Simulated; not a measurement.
**GdN: single-point calculation**

System: GdN (2 atoms in the cell).
Method: DFT PBE+U, scalar-relativistic, plane waves, PAW, Ueff = 6 eV on Gd f, spin-polarised.

The structure was built on a prototype by a generator; it need not be a known phase. It belongs to a series of runs on one base structure; here: coarse mesh, to find the state of the open shells. Figures and captions count atoms from 1; the log counts them from 0 in places.

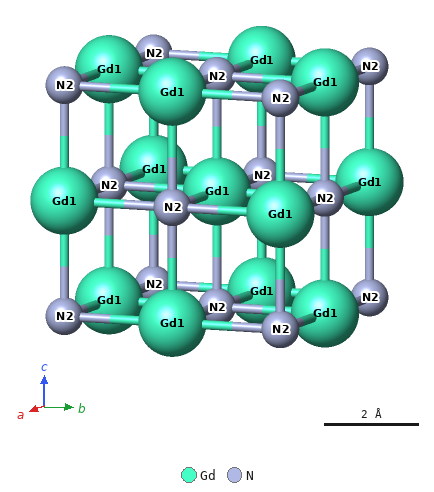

**Figure 1.** The input geometry (ball-and-stick view of the cell 4 times as large as that of the calculation, set on its symmetry axes, seen slightly off an axis; atoms are numbered from 1 in the order of the input). Near neighbours in the crystal (not all of them lie inside the picture): Gd has 6 N at 2.50 Å; N has 6 Gd at 2.50 Å.

The input:
```yaml
crystal:
  lattice:
    - [3.5369293656, 0.0, 0.0]
    - [0.0, 3.5369293656, 0.0]
    - [1.7684646828, 1.7684646828, 2.500986739]
  atoms:
    - { symbol: Gd, position: [0.5, 0.5, 0.0], spin: 7.63 }
    - { symbol: "N", position: [0.0, 0.0, 0.0], spin: -0.16 }
basis:
  ecutwfc: 420
kpoints:
  mp_grid: { grid: [5, 5, 7] }
hamiltonian:
  xc: pbe
  hubbard: { sites: [{ species: Gd, l: f, u_eff: 6.0 }] }
scf:
  occupations: { method: gaussian, width: 0.1 }
output:
  forces: true
  stress: true
  eigenvalues: true
  hubbard: { sites: [{ species: Gd, l: f }] }
  populations: true
magnetization:
  spin_polarized: true
```

Hardware: 4 threads of Arm Neoverse V2, 24 GiB of memory available, shared host.

Launch command:
```bash
dft run input.yaml --threads 4 --pin off --max-ram 10240MiB --backend cpu --events-out ev --progress --plain --runs-dir out
```

Log:
```
Warning: crystal.symmetry: narrowed to the stabiliser of the k-point mesh — unitary ops 48 → 4; excluded 44 operations that carry a point of the 5×5×7 mesh (shift [0, 0, 0]) off the mesh (the run samples exactly the mesh kpoints.mp_grid names, as under crystal.symmetry.detect: false, and its converged state has the mesh's symmetry, not the crystal's; ε∞, the Born charges and the force constants of a linear response (`dielectric:` by the response, `phonons.method: dfpt`) are averaged over those of the crystal's operations that the state keeps within a tolerance, where `mesh_tensors`, `unaveraged_element` or `gamma_mean_max_change_ev_ang2` stands beside them; a row that `dielectric.field_direction` solves alone is averaged likewise, with nothing beside; a Γ-centred mesh of equal divisions is mapped onto itself by every operation and keeps the whole group, as does a half-shifted one under kpoints.further_shifts: images)
Gd: projections on atomic orbitals take those of the free atom [Kr 4d10] 4f7 5s2 5p6 5d1 6s2, of charge +0.00 (hamiltonian.pseudopotentials.projection_atoms); the dataset's partial waves leave at most 2.5e-4 of an orbital's norm unspanned inside its sphere
N: projections on atomic orbitals take those of the free atom [He] 2s2 2p3, of charge +0.00 (hamiltonian.pseudopotentials.projection_atoms); the dataset's partial waves leave at most 9.3e-9 of an orbital's norm unspanned inside its sphere
Engine: dft, aarch64-unknown-linux-gnu
Pseudopotentials: kind: paw
Pseudopotential: Gd, paw, valence charge 18, recommended cutoff 420 eV (normal), Gd.paw
Pseudopotential: N, paw, valence charge 5, recommended cutoff 420 eV (normal), N.paw
Functional definition: PBE
  parameter kappa = 0.804
  parameter beta = 0.06672455060314922
  exchange = pbe_x(kappa = kappa, mu = beta*pi^2/3)
  correlation = pbe_c(beta = beta)
Crystal: 2 atoms, lattice volume = 31.287 Å³
Basis set: ecut = 420 eV, 609 PW (Γ), exchange–correlation on 48×48×48 points (8 copies of the dense FFT grid, shifted against one another)
Bands: 20, of which v1, the nominal top of the filled ones, is band 12 counted from 1 (11 counted from 0)
Symmetry: 4 space group operations
k-points: 54 of 175
Non-local potential: Gd, projectors of the file, l = 0: 3, l = 1: 2, l = 2: 2, l = 3: 3
Non-local potential: N, projectors of the file, l = 0: 2, l = 1: 2, l = 2: 1
PAW form: soft (Blöchl's): semilocal exchange-correlation on the pseudo side does not see the compensation charge
PAW one-centre angular grid: Gd, 590 points (default); XC on 64 Gauss nodes
PAW one-centre angular grid: N, 110 points (default); XC on 64 Gauss nodes
Initial density: superposition of atomic densities (chi_scale 0.1, normalization cell, long waves kept (reshape's long-wave potential 0.00 eV rms))
Starting moments: Σ|m| = 7.79 μB on 2 of 2 sites
Initial wavefunctions: pseudopotential atomic-orbital guess
Functional: x = pbe(κ = 0.804, μ = 0.2195149727645171), c = pbe(β = 0.06672455060314922)
SCF iter   1: F=—  HF=-9718.208971 eV  |F-HF|=—  |Δ(HF+E_count)|=         —  Δρ=5.59e-2 (↑3.08e-2 ↓5.59e-2)  dr2=8.71e-1  dr2_m=3.76e-1  M=7.000 μB ∫|m|=7.220 μB  β_m=0.30  ethr=3.10e-3  ⟨swp⟩=5.4  Hψ=8581  notcnv=0
Mixer restart at iter 1: flushing history
preconditioner: auto → none  [insulator: Δε(μ)=0.129 eV  Ē_g=14.893 eV  σ=0.100 eV  W_gap=0.64  n_scr=14 (ndim 8)  ℏωp=30.4 eV  f_vac=0.000  D(μ)=0.11/eV (n_scr^D=0)  ε∞_Penn≈5.2]
SCF iter   2: F=—  HF=-9718.585398 eV  |F-HF|=—  |Δ(HF+E_count)|=   3.76e-1  Δρ=3.91e-2 (↑2.72e-2 ↓3.91e-2)  dr2=1.98e-1  dr2_m=2.13e-1  M=7.000 μB ∫|m|=7.285 μB  β_m=0.44  ethr=3.10e-3  ⟨swp⟩=2.1  Hψ=3853  notcnv=0  defer=173
SCF iter   3: F=—  HF=-9718.912270 eV  |F-HF|=—  |Δ(HF+E_count)|=   3.27e-1  Δρ=2.49e-2 (↑1.35e-2 ↓2.49e-2)  dr2=1.84e-1  dr2_m=7.61e-2  M=7.000 μB ∫|m|=7.275 μB  β_m=0.60  ethr=8.60e-4  ⟨swp⟩=2.0  Hψ=3543  notcnv=0  defer=174
SCF iter   4: F=—  HF=-9719.119218 eV  |F-HF|=—  |Δ(HF+E_count)|=   2.07e-1  Δρ=1.51e-3 (↑1.47e-3 ↓1.51e-3)  dr2=2.00e-3  dr2_m=2.22e-4  M=7.000 μB ∫|m|=7.307 μB  β_m=0.64  ethr=7.99e-4  ⟨swp⟩=2.5  Hψ=3884  notcnv=0  defer=174
SCF iter   5: F=—  HF=-9719.119234 eV  |F-HF|=—  |Δ(HF+E_count)|=   1.63e-5  Δρ=4.46e-4 (↑4.21e-4 ↓4.46e-4)  dr2=2.79e-5  dr2_m=3.53e-5  M=7.000 μB ∫|m|=7.306 μB  β_m=0.64  ethr=8.69e-6  ⟨swp⟩=2.1  Hψ=3114  notcnv=0  defer=174
SCF iter   6: F=—  HF=-9719.119479 eV  |F-HF|=—  |Δ(HF+E_count)|=   2.45e-4  Δρ=1.74e-4 (↑8.18e-5 ↓1.74e-4)  dr2=7.68e-6  dr2_m=2.31e-6  M=7.000 μB ∫|m|=7.307 μB  β_m=0.64  ethr=1.21e-7  ⟨swp⟩=2.0  Hψ=3405  notcnv=0  defer=174
SCF iter   7: F=—  HF=-9719.119512 eV  |F-HF|=—  |Δ(HF+E_count)|=   3.33e-5  Δρ=3.33e-5 (↑3.33e-5 ↓3.21e-5)  dr2=7.66e-8  dr2_m=2.39e-7  M=7.000 μB ∫|m|=7.307 μB  β_m=0.82  ethr=3.34e-8  ⟨swp⟩=2.2  Hψ=3217  notcnv=0  defer=174
SCF iter   8: F=—  HF=-9719.119513 eV  |F-HF|=—  |Δ(HF+E_count)|=   4.35e-7  Δρ=1.23e-5 (↑1.11e-5 ↓1.23e-5)  dr2=8.97e-9  dr2_m=3.62e-8  M=7.000 μB ∫|m|=7.308 μB  β_m=0.91  ethr=3.33e-10  ⟨swp⟩=2.2  Hψ=3447  notcnv=0  defer=174
SCF iter   9: F=-9719.119513 eV  HF=-9719.119513 eV  |F-HF|=6.73e-10  |Δ(HF+E_count)|=   6.57e-8  Δρ=2.60e-6 (↑2.60e-6 ↓1.82e-6)  dr2=7.37e-10  dr2_m=1.25e-9  M=7.000 μB ∫|m|=7.308 μB  ethr=3.90e-11  ⟨swp⟩=7.5  Hψ=9501  notcnv=0
SCF 1 converged in 9 iterations: F = -9719.119513 eV  dr2 = 7.37e-10
  greatest PAW one-centre occupation: 0.999 electrons in one spin orbital (limit 2), on the Gd atom at site 0 (counted from 0), in its partial waves of l = 0
SCF converged after 9 iterations
Magnetization: 7.0000 μB (15.0000 up, 8.0000 down)
Absolute magnetization: 7.3080 μB (∫|ρ↑−ρ↓|, with the PAW one-centre terms)
Spin contamination: 0.0403 ħ² per cell (⟨S²⟩ above its minimum at these occupations)
Per-site moments (μB) at R_I (Å): [(6.93836338958906, 1.0316570298357384), (-0.15252679475567085, 1.0316570298357384)]
Free energy (F): -9719.119513 eV
Harris-Foulkes:  -9719.119513 eV  (|F-HF|=6.73e-10)
Internal energy: -9719.118789 eV  (E = F + TS)
E sigma→0 (E₀):  -9719.119151 eV
Entropy (-TS):   -0.000724 eV (-0.362 meV/atom)
Fermi energy:    14.193098 eV
--- Per-component energies (eV) ---
  E_band       = 43.244419
  E_kinetic    = 536.065453
  E_local      = -1909.190503  (includes V_loc(G=0)·N_el)
  E_nonlocal   = 329.294117
  E_hartree    = 780.058300
  E_xc         = -296.254828
  E_vxc        = -333.030179  (∫ρ·V_xc dr)
  E_hubbard    = 0.136892  (on-site DFT+U / exact-exchange correction)
  E_vhub       = -20.813113  (the Hubbard potential's part of the band-sum identity)
  E_paw        = -6573.685448  (= ΣΔE_a)
  E_vpaw       = -119.197168  (= ΣTr[D̂ρ^β])
  E_aug_tail   = 0.000093  (compensation charges beyond the density's cutoff)
  E_ewald      = -2585.542864
  E_smearing   = -0.000724  (= −TS)
  E_closure    = 0.000000  (closes the sum)
  Σ components = -9719.119513   (vs F -9719.119513, Δ=0.00e0)
--- Forces (eV/Å), atoms counted from 1 ---
  atom   1  Gd     0.00000000     0.00000000     0.00000000
  atom   2  N      0.00000000     0.00000000     0.00000000
  max |Σ_I F_I| component: 1.26e-29 eV/Å
--- Stress (GPa, compression-positive) ---
        0.015089       0.139388       0.014456
        0.139388       0.015089       0.014456
        0.014456       0.014456      -0.037996
  P = ⅓ Tr σ = -0.0026 GPa (-0.026 kbar)
--- Band table (eV; the first three rows and the last of 108) ---
  k-point 0 ↑: bands = ["-29.5496", "-6.5697", "-6.5675", "-6.5674", "1.4177", "7.7357", "7.7359", "7.7365", "7.7450", "7.9686", "7.9689", "7.9689", "14.5329", "14.5333", "14.5346", "16.7931", "16.7942", "16.7955", "17.5367", "18.8816"]
  k-point 1 ↑: bands = ["-29.5280", "-6.7877", "-6.6327", "-6.6304", "1.7937", "7.7639", "7.7646", "7.7723", "7.7741", "7.9437", "7.9468", "7.9471", "12.6341", "14.1218", "14.1233", "16.0283", "18.0365", "18.0385", "18.2614", "19.1776"]
  k-point 2 ↑: bands = ["-29.4795", "-7.1687", "-6.7727", "-6.7706", "2.1140", "7.8138", "7.8140", "7.8428", "7.8886", "7.8971", "7.9068", "7.9069", "11.6434", "13.9259", "13.9274", "14.7678", "19.3844", "19.9146", "20.2202", "20.2216"]
  k-point 53 ↓: bands = ["-26.3370", "-5.2277", "-4.8830", "-4.6240", "1.9367", "12.7629", "13.1293", "13.2593", "15.7413", "18.9491", "19.0223", "19.1200", "19.1390", "19.2152", "19.3536", "19.4698", "21.6908", "22.1131", "22.6868", "22.9243"]
Occupation matrices written to [file]
--- Löwdin populations: 2 sites ---
  site symbol       q [e]    m [muB]
     0     Gd     17.2789     7.1717
     1      N      5.6839    -0.1735
  spilling = 0.001619 (of n_electrons = 23.000000)
--- Occupation matrices: 1 shell (run DFT+U table (all-electron-ortho-atomic); ε = 3.93e-4) ---
  Gd0 f_4F: site group Oh (m-3m)
  Gd0 f_4F up     Tr n = 6.9915  λ = 0.998 0.998 0.998 0.999 0.999 0.999 0.999  [3× z3 0.33 (T1u 1.00) T1u(1.00) | 4× xyz 0.25 (T2u 0.75) T2u(0.75)]
  Gd0 f_4F dn     Tr n = 0.0374  λ = 0.000 0.003 0.003 0.003 0.009 0.009 0.009  [z(x2-y2) 1.00 (A2u 1.00) A2u(1.00) | 3× xyz 0.33 (T2u 1.00) T2u(1.00) | 3× z3 0.33 (T1u 1.00) T1u(1.00)]
  Tr n, λ and their labels are of the run-group-symmetrised matrices; stabiliser: 8 of 96 elements of G0×{1,Θ} (closed), max defect 6.8e-5 at τ = 8.3e-5
```

File populations.tsv:
```
# site	symbol	l	j	q_up	q_dn
# orbitals = lowdin
# n_electrons = 23.000000
# spilling = 0.001619
# projection_atom_Gd: [Kr 4d10] 4f7 5s2 5p6 5d1 6s2
# projection_atom_N: [He] 2s2 2p3
0	Gd	0_5S	-	0.974113	0.975946
0	Gd	0_6S	-	0.196896	0.182341
0	Gd	1_5P	-	2.985802	2.979491
0	Gd	2_5D	-	1.074004	0.868199
0	Gd	3_4F	-	6.994463	0.047647
1	N	0_2S	-	0.761369	0.771134
1	N	1_2P	-	1.993810	2.157550
```

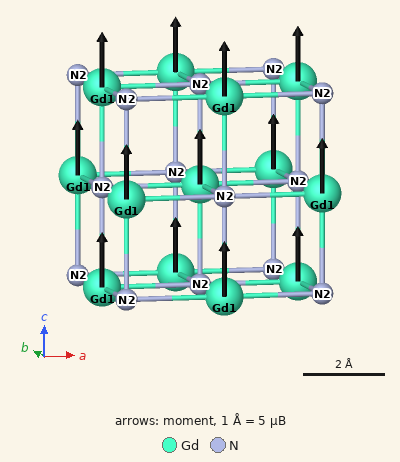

**Figure 2.** Magnetic moments of the sites as black arrows (ball-and-stick view of the cell 4 times as large as that of the calculation, set on its symmetry axes, seen slightly off an axis; atoms are numbered from 1 in the order of the input); small moments hardly show. The run is collinear, so the axis drawn is arbitrary. Site moments: Gd1 (6.94 μB); N2 (−0.15 μB). They are counted near the atoms and needn't add up to the moment of the cell.

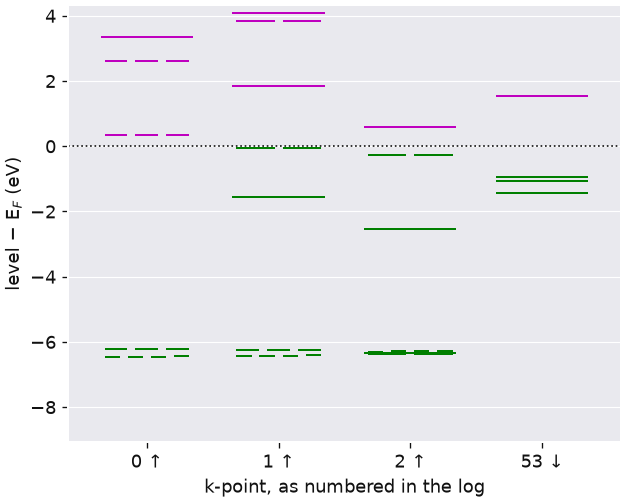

**Figure 3.** Kohn–Sham levels near the Fermi level (dotted) at the few k-points that the log prints; levels within 0.02 eV of each other stand side by side. The system is metallic on the full mesh.

Key numbers:

- outcome: converged
- space group (tolerance 0.01 Å): Fm-3m (225)
- electrons treated: 23
- free energy: −9719.1195 eV
- Fermi energy: 14.193 eV
- gap on the k-point mesh: none (metallic)
- net moment of the cell: 7.00 μB
- integrated absolute moment: 7.31 μB
- pressure: 0.00 GPa
- largest force (length of the vector): under 0.001 eV/Å
- wall time: 1.9 s (CPU time 6.3 s)
- peak memory: 0.42 GiB

The electronic state found may not be the lowest one. Warnings of the run: the k-point mesh lowers the symmetry that the run can use. DFT+U on an f shell has many self-consistent states, and spin–orbit coupling is left out here.
